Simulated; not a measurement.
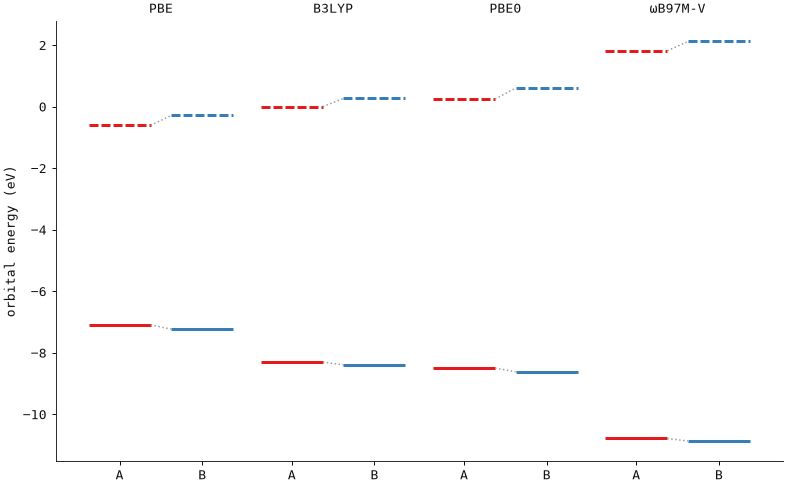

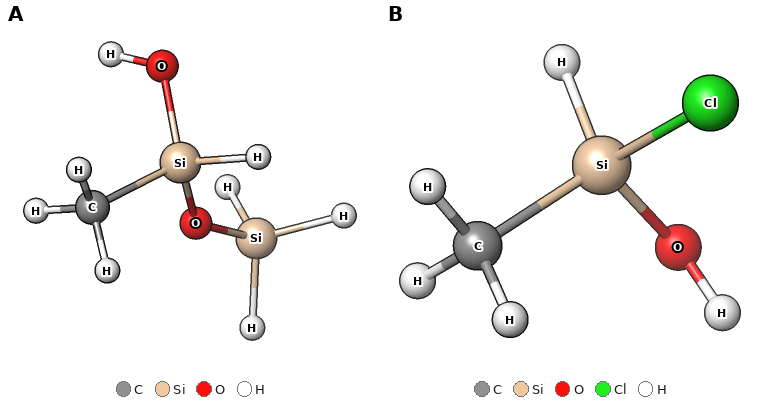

One change: A, CH₈O₂Si₂ (SMILES C[Si@H](O)O[SiH3]), becomes B, CH₅ClOSi (SMILES C[Si@H](O)Cl). SiH₃O (bound through O) on Si is replaced by Cl. HOMO (solid) and LUMO (dashed) computed in def2-TZVPP at PBE0-D4/def2-TZVP geometries, both minima by their frequencies, gas phase. Empty levels above zero depend strongly on the basis.

**What does the change do to HOMO and LUMO?**

PBE: the HOMO falls by 0.14 eV, the LUMO rises by 0.33 eV, and the separation goes from 6.48 to 6.95 eV. B3LYP: the HOMO falls by 0.09 eV, the LUMO rises by 0.27 eV, and the separation goes from 8.30 to 8.66 eV. PBE0: the HOMO falls by 0.12 eV, the LUMO rises by 0.36 eV, and the separation goes from 8.74 to 9.22 eV. ωB97M-V: the HOMO falls by 0.08 eV, the LUMO rises by 0.30 eV, and the separation goes from 12.60 to 12.99 eV.

**Do the functionals agree on the effect?**

They agree on the direction for both levels; the HOMO shift lies between −0.14 and −0.08 eV and the LUMO shift between 0.27 and 0.36 eV, while the separations themselves differ by up to 6.1 eV between functionals.

Note: one conformer of each flexible molecule.
